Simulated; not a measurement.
# Hf: single-point calculation

The run: single-point calculation of Hf (slab, 5 atoms in the cell). Method and program: DFT, PBE, PAW with the program's default frozen-core files, scalar-relativistic, no spin polarisation.

It belongs to a series of runs on one base structure; here: field of 0.1 V/A along the normal, PAW files. Figures and captions count atoms from 1; the log counts them from 0 in places.

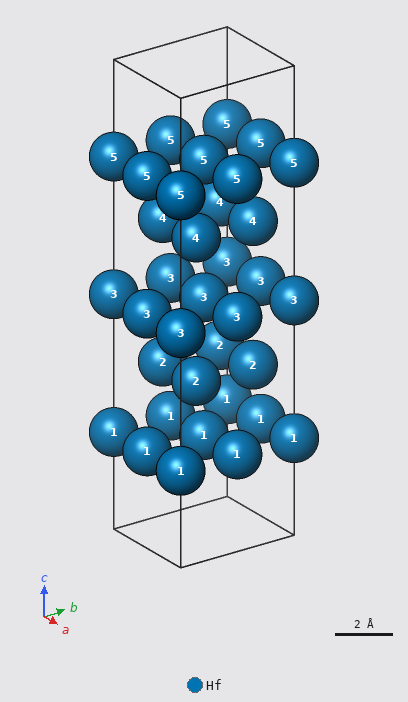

Fig. 1: The input geometry (spheres-only view of the 2 × 2 repeat of the cell, with the vacuum cut short, seen slightly off an axis; atoms are numbered from 1 in the order of the input).

**Input file**
```yaml
crystal:
  lattice:
    - [3.2032284315, 0.0, 0.0]
    - [-1.6016142158, 2.7740771958, 0.0]
    - [0.0, 0.0, 26.1459]
  atoms:
    - { symbol: Hf, position: [0.0, 0.0, 0.3100409766] }
    - { symbol: Hf, position: [0.3333333333, 0.6666666667, 0.4010673952] }
    - { symbol: Hf, position: [0.0, 0.0, 0.4999999953] }
    - { symbol: Hf, position: [0.3333333333, 0.6666666667, 0.5989326157] }
    - { symbol: Hf, position: [0.0, 0.0, 0.689959017] }
kpoints:
  mp_grid: { grid: [12, 12, 1] }
scf:
  occupations: { method: fermi_dirac, width: 0.1 }
hamiltonian:
  xc: pbe
  pseudopotentials: { kind: paw }
output:
  forces: true
  stress: true
  eigenvalues: true
efield:
  axis: 3
  amplitude: 0.1
  dipole_correction: true
```

Hardware: 2 threads of Intel Xeon (Granite Rapids), 64 GiB of memory available, shared host.

Launched with:
```bash
dft run input.yaml --threads 2 --pin off --max-ram 4096MiB --backend cpu --events-out ev --progress --plain --runs-dir out
```

**Log**
```
Engine: dft, x86_64-unknown-linux-gnu
Pseudopotentials: kind: paw
Pseudopotential: Hf, paw, valence charge 26, recommended cutoff 420 eV (normal), Hf.paw
Functional definition: PBE
  parameter kappa = 0.804
  parameter beta = 0.06672455060314922
  exchange = pbe_x(kappa = kappa, mu = beta*pi^2/3)
  correlation = pbe_c(beta = beta)
Crystal: 5 atoms, lattice volume = 232.333 Å³
Basis set: ecut = 420 eV, 4599 PW (Γ), exchange–correlation on 48×48×360 points (8 copies of the dense FFT grid, shifted against one another)
Bands: 78, of which v1, the nominal top of the filled ones, is band 65 counted from 1 (64 counted from 0)
Symmetry: 6 space group operations
k-points: 19 of 144 (time reversal used)
Non-local potential: Hf, projectors of the file, l = 0: 3, l = 1: 2, l = 2: 2, l = 3: 3
PAW form: soft (Blöchl's): semilocal exchange-correlation on the pseudo side does not see the compensation charge
PAW one-centre angular grid: Hf, 590 points (default); XC on 64 Gauss nodes
Initial density: superposition of atomic densities (neutral atoms: chi_scale 0, normalization atom, screened)
Initial wavefunctions: pseudopotential atomic-orbital guess
Functional: x = pbe(κ = 0.804, μ = 0.2195149727645171), c = pbe(β = 0.06672455060314922)
SCF iter   1: F=—  HF=-78607.507546 eV  |F-HF|=—  |Δ(HF+E_count)|=         —  Δρ=3.40e-2  dr2=4.44e1  ethr=3.10e-3  p=0.066 e·Å  D=5.14e-2 V/Å  ΔV_dip=-1.34 eV  dr2_dipole=4.63e-4  V_vac-E_F(+/−)=7.10/6.17 eV  ⟨swp⟩=5.7  Hψ=4765  notcnv=0  defer=6
efield: sawtooth ramp at fractional position 0.9500 (placed from the atoms, in the widest stretch of the axis that holds none; the zero of the levels goes with the place), width 0.1000; the density the first Hamiltonian is built on has a dipole p = 0.066 e·Å; the dipole correction subtracts the counter field D = 5.14e-2 V/Å, which shifts the + side's vacuum level by -1.34 eV against the − side's; the planar-averaged density in the ramp window peaks in size at 5.3e-8 e/Å³
preconditioner: auto → LDOS  [metal: Δε(μ)=0.058 eV  Ē_g=16.604 eV  σ=0.100 eV  W_gap=0.14  n_scr=74 (ndim 8)  ℏωp=26.7 eV  f_vac=0.477  D(μ)=5.87/eV (n_scr^D=16)  β→1.0]
SCF iter   2: F=—  HF=-78605.864516 eV  |F-HF|=—  |Δ(HF+E_count)|=    1.64e0  Δρ=2.48e-2  dr2=2.19e1  ethr=3.10e-3  p=0.071 e·Å  D=5.53e-2 V/Å  ΔV_dip=-1.45 eV  dr2_dipole=1.83e-2  V_vac-E_F(+/−)=3.84/3.00 eV  ⟨swp⟩=3.8  Hψ=3318  notcnv=0  defer=12
SCF iter   3: F=—  HF=-78605.074774 eV  |F-HF|=—  |Δ(HF+E_count)|=   7.90e-1  Δρ=6.96e-3  dr2=9.31e-1  ethr=3.10e-3  p=0.069 e·Å  D=5.40e-2 V/Å  ΔV_dip=-1.41 eV  dr2_dipole=2.36e-3  V_vac-E_F(+/−)=5.21/4.34 eV  ⟨swp⟩=3.7  Hψ=3162  notcnv=0  defer=11
SCF iter   4: F=—  HF=-78604.987121 eV  |F-HF|=—  |Δ(HF+E_count)|=   8.77e-2  Δρ=2.26e-3  dr2=1.17e-2  ethr=7.16e-4  p=0.071 e·Å  D=5.51e-2 V/Å  ΔV_dip=-1.44 eV  dr2_dipole=1.46e-4  V_vac-E_F(+/−)=4.86/4.02 eV  ⟨swp⟩=3.2  Hψ=2918  notcnv=0  defer=10
SCF iter   5: F=—  HF=-78604.988936 eV  |F-HF|=—  |Δ(HF+E_count)|=   1.81e-3  Δρ=9.93e-4  dr2=2.39e-2  ethr=9.03e-6  p=0.071 e·Å  D=5.56e-2 V/Å  ΔV_dip=-1.45 eV  dr2_dipole=1.74e-5  V_vac-E_F(+/−)=4.75/3.93 eV  ⟨swp⟩=2.5  Hψ=2683  notcnv=0  defer=10
SCF iter   6: F=—  HF=-78604.987469 eV  |F-HF|=—  |Δ(HF+E_count)|=   1.47e-3  Δρ=2.44e-4  dr2=6.13e-4  ethr=9.03e-6  p=0.072 e·Å  D=5.57e-2 V/Å  ΔV_dip=-1.46 eV  dr2_dipole=5.96e-6  V_vac-E_F(+/−)=4.76/3.93 eV  ⟨swp⟩=2.0  Hψ=1760  notcnv=0  defer=10
SCF iter   7: F=—  HF=-78604.987551 eV  |F-HF|=—  |Δ(HF+E_count)|=   8.12e-5  Δρ=9.72e-5  dr2=1.16e-4  ethr=4.71e-7  p=0.072 e·Å  D=5.59e-2 V/Å  ΔV_dip=-1.46 eV  dr2_dipole=1.46e-7  V_vac-E_F(+/−)=4.75/3.93 eV  ⟨swp⟩=2.2  Hψ=2188  notcnv=0  defer=10
SCF iter   8: F=—  HF=-78604.987548 eV  |F-HF|=—  |Δ(HF+E_count)|=   2.59e-6  Δρ=4.05e-5  dr2=2.67e-5  ethr=8.89e-8  p=0.072 e·Å  D=5.59e-2 V/Å  ΔV_dip=-1.46 eV  dr2_dipole=2.08e-8  V_vac-E_F(+/−)=4.74/3.92 eV  ⟨swp⟩=2.4  Hψ=2267  notcnv=0  defer=10
SCF iter   9: F=—  HF=-78604.987437 eV  |F-HF|=—  |Δ(HF+E_count)|=   1.11e-4  Δρ=2.16e-5  dr2=1.35e-5  ethr=2.05e-8  p=0.072 e·Å  D=5.60e-2 V/Å  ΔV_dip=-1.46 eV  dr2_dipole=4.99e-8  V_vac-E_F(+/−)=4.73/3.92 eV  ⟨swp⟩=2.1  Hψ=2369  notcnv=0  defer=10
SCF iter  10: F=—  HF=-78604.987436 eV  |F-HF|=—  |Δ(HF+E_count)|=   1.13e-6  Δρ=9.36e-6  dr2=3.10e-7  ethr=1.03e-8  p=0.072 e·Å  D=5.60e-2 V/Å  ΔV_dip=-1.46 eV  dr2_dipole=1.54e-9  V_vac-E_F(+/−)=4.73/3.91 eV  ⟨swp⟩=2.0  Hψ=1854  notcnv=0  defer=10
SCF iter  11: F=-78604.987436 eV  HF=-78604.987436 eV  |F-HF|=6.93e-8  |Δ(HF+E_count)|=   1.34e-7  Δρ=3.64e-6  dr2=3.66e-8  ethr=7.69e-11  p=0.072 e·Å  D=5.60e-2 V/Å  ΔV_dip=-1.47 eV  dr2_dipole=1.52e-10  V_vac-E_F(+/−)=4.73/3.91 eV  ⟨swp⟩=11.4  Hψ=8368  notcnv=0
SCF 1 converged in 11 iterations: F = -78604.987436 eV  dr2 = 3.66e-8
  greatest PAW one-centre occupation: 0.999 electrons in one spin orbital (limit 2), on the Hf atom at site 0 (counted from 0), in its partial waves of l = 0
```

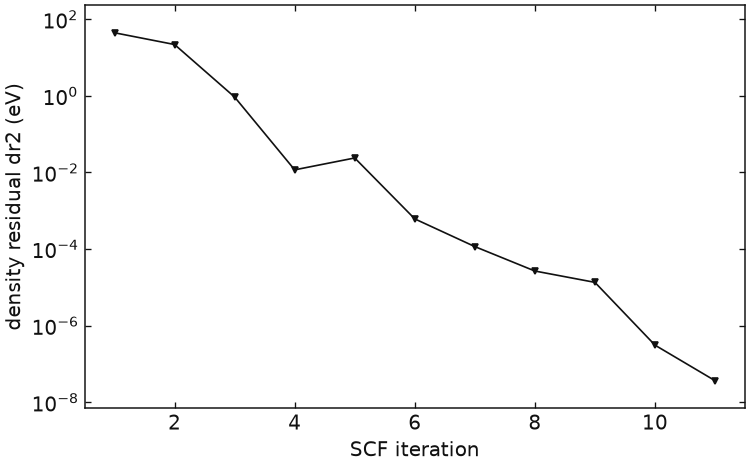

Fig. 2: Convergence of the self-consistent field: density residual dr2 against the SCF iteration. The residual comes down, with one marked jump up, by a factor of about 2, at step 5.

```
SCF converged after 11 iterations
Free energy (F): -78604.987436 eV
Harris-Foulkes:  -78604.987436 eV  (|F-HF|=6.93e-8)
Internal energy: -78604.785486 eV  (E = F + TS)
E sigma→0 (E₀):  -78604.886461 eV
Entropy (-TS):   -0.201950 eV (-40.390 meV/atom)
Fermi energy:    7.418163 eV
Dipole field:    D = 0.056049 V/Å  (p = 0.071964 e·Å, saw-weighted, corrected)
Work function:   not extracted (applied field tilts the vacuum); planar V_es + V_field profile in the machine report
Levels:          The Fermi level and band energies are counted from a zero that moves with the ramp; work functions are not
--- Per-component energies (eV) ---
  E_band       = -1440.501559
  E_kinetic    = 2119.462854
  E_local      = -234870.316450  (includes V_loc(G=0)·N_el)
  E_nonlocal   = -6221.864138
  E_hartree    = 115875.561484
  E_xc         = -1498.777154
  E_vxc        = -1328.450066  (∫ρ·V_xc dr)
  E_paw        = -34638.798154  (= ΣΔE_a)
  E_vpaw       = 7109.618812  (= ΣTr[D̂ρ^β])
  E_aug_tail   = -0.000006  (compensation charges beyond the density's cutoff)
  E_efield     = -0.005180  (sawtooth field / dipole correction)
  E_vefield    = -0.003162  (∫n·V_field dr)
  E_ewald      = 80629.951259
  E_smearing   = -0.201950  (= −TS)
  E_closure    = 0.000000  (closes the sum)
  Σ components = -78604.987436   (vs F -78604.987436, Δ=0.00e0)
--- Forces (eV/Å), atoms counted from 1 ---
  atom   1  Hf     0.00000000    -0.00000000    -0.00048156
  atom   2  Hf     0.00000000     0.00000000    -0.00223910
  atom   3  Hf    -0.00000000    -0.00000000    -0.00201462
  atom   4  Hf     0.00000000     0.00000000     0.00767657
  atom   5  Hf    -0.00000000    -0.00000000    -0.00293858
  max |Σ_I F_I| component: 2.71e-6 eV/Å
--- Stress (GPa, compression-positive) ---
       -0.876115       0.000000      -0.000000
       -0.000000      -0.876115      -0.000000
        0.000000       0.000000       0.008849
  P = ⅓ Tr σ = -0.5811 GPa (-5.811 kbar)
--- Band table (eV; the first three rows and the last of 19) ---
  k-point 0: bands = ["-54.6756", "-54.6723", "-54.4292", "-54.3095", "-54.3058", "-23.6276", "-23.5879", "-23.2843", "-23.0315", "-23.0315", "-23.0289", "-23.0289", "-22.8992", "-22.7996", "-22.7996", "-22.7532", "-22.7005", "-22.7005", "-22.6864", "-22.6864", "-4.6694", "-4.6653", "-4.6385", "-4.6385", "-4.6357", "-4.6354", "-4.6354", "-4.6350", "-4.6350", "-4.6330", "-4.6315", "-4.6315", "-4.5591", "-4.5564", "-4.4101", "-4.3934", "-4.3934", "-4.3880", "-4.3828", "-4.3828", "-4.3096", "-4.2883", "-4.2861", "-4.2806", "-4.2791", "-4.2717", "-4.2717", "-4.2686", "-4.2686", "-4.2533", "-4.2533", "-4.2519", "-4.2519", "-4.2097", "-4.2085", "0.4022", "1.0784", "2.1694", "3.1543", "3.6726", "7.1686", "7.3779", "7.8924", "7.9090", "8.4366", "8.4366", "8.5301", "8.5301", "8.5596", "8.5596", "8.7607", "8.8209", "8.8209", "8.9604", "9.2743", "9.2743", "10.4629", "10.4629"]
  k-point 1: bands = ["-54.6732", "-54.6698", "-54.4267", "-54.3073", "-54.3038", "-23.6147", "-23.5791", "-23.2852", "-23.0790", "-23.0691", "-23.0412", "-23.0386", "-22.9063", "-22.8234", "-22.8097", "-22.7591", "-22.7283", "-22.7194", "-22.7085", "-22.6930", "-4.6680", "-4.6639", "-4.6393", "-4.6374", "-4.6371", "-4.6357", "-4.6354", "-4.6338", "-4.6333", "-4.6324", "-4.6317", "-4.6297", "-4.5630", "-4.5603", "-4.4086", "-4.3936", "-4.3918", "-4.3854", "-4.3843", "-4.3832", "-4.3136", "-4.2852", "-4.2830", "-4.2792", "-4.2778", "-4.2719", "-4.2703", "-4.2690", "-4.2673", "-4.2556", "-4.2543", "-4.2536", "-4.2525", "-4.2137", "-4.2124", "0.6074", "1.2789", "2.3637", "3.3562", "3.8815", "7.0418", "7.3590", "7.6529", "7.7459", "8.2354", "8.2431", "8.4491", "8.6005", "8.6244", "8.6559", "8.7579", "8.7892", "8.9492", "8.9543", "9.3031", "9.4463", "10.2619", "10.3273"]
  k-point 2: bands = ["-54.6665", "-54.6631", "-54.4198", "-54.3012", "-54.2983", "-23.5799", "-23.5563", "-23.2965", "-23.1945", "-23.1647", "-23.0675", "-23.0649", "-22.9773", "-22.8683", "-22.8371", "-22.8205", "-22.7903", "-22.7583", "-22.7304", "-22.7113", "-4.6643", "-4.6603", "-4.6440", "-4.6401", "-4.6384", "-4.6376", "-4.6350", "-4.6337", "-4.6326", "-4.6292", "-4.6234", "-4.6207", "-4.5732", "-4.5705", "-4.4055", "-4.3935", "-4.3904", "-4.3877", "-4.3843", "-4.3756", "-4.3240", "-4.2785", "-4.2763", "-4.2750", "-4.2740", "-4.2705", "-4.2690", "-4.2663", "-4.2638", "-4.2614", "-4.2602", "-4.2552", "-4.2543", "-4.2237", "-4.2225", "1.1907", "1.8412", "2.8957", "3.9018", "4.4447", "6.6754", "7.0640", "7.2872", "7.2995", "7.6237", "7.8177", "8.2091", "8.4506", "8.6830", "8.8296", "8.9663", "9.0065", "9.2486", "9.3141", "9.4332", "9.9359", "9.9691", "10.1840"]
  k-point 18: bands = ["-54.6344", "-54.6310", "-54.3866", "-54.2727", "-54.2716", "-23.4808", "-23.4710", "-23.4626", "-23.4467", "-23.4369", "-23.4337", "-23.2236", "-23.2072", "-23.1810", "-23.0617", "-23.0182", "-22.9983", "-22.8941", "-22.8931", "-22.8264", "-4.6555", "-4.6544", "-4.6516", "-4.6505", "-4.6437", "-4.6396", "-4.6283", "-4.6282", "-4.6248", "-4.6248", "-4.6224", "-4.6197", "-4.5780", "-4.5753", "-4.4023", "-4.3994", "-4.3835", "-4.3833", "-4.3828", "-4.3735", "-4.3294", "-4.2764", "-4.2748", "-4.2738", "-4.2736", "-4.2729", "-4.2723", "-4.2638", "-4.2619", "-4.2615", "-4.2601", "-4.2577", "-4.2562", "-4.2294", "-4.2281", "5.4801", "5.6565", "5.6642", "5.6688", "5.7554", "5.9832", "6.1128", "6.2844", "6.3138", "7.3164", "7.4846", "7.5415", "7.6029", "7.6165", "7.8342", "7.9604", "9.5081", "10.0232", "11.1670", "11.3661", "11.4345", "12.3039", "12.4697"]
```

**Key numbers**

| quantity | value |
| --- | --- |
| outcome | converged |
| electrons treated | 130 |
| free energy | −78604.9874 eV |
| Fermi energy | 7.418 eV |
| largest force (length of the vector) | 0.008 eV/Å |
| wall time | 10 s (CPU time 21 s) |
| peak memory | 0.67 GiB |

Spin–orbit coupling is left out, which matters for Hf.
